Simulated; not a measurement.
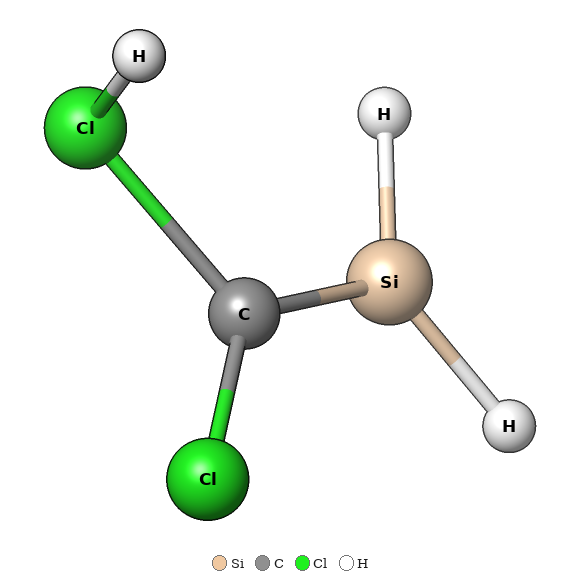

The picture shows a molecular structure as a ball-and-stick model.

The species has charge +1 and is a spin singlet. The geometry was computed by an optimisation with PBE-D4/def2-SVP. No frequency run is at hand to confirm it as a minimum.

Description:

It has 7 atoms: 1 carbon, 3 hydrogen, 2 chlorine and 1 silicon (CH₃Cl₂Si⁺). The point group is C1. Coordination: 1 Si trigonal planar; 1 C trigonal planar; 1 Cl bent.

Cost: a run of the calculation behind this (7 atoms in its input) needed 22 s on 2 threads of Arm Neoverse V2. The host was shared, so the time is rough. The program was a development build.
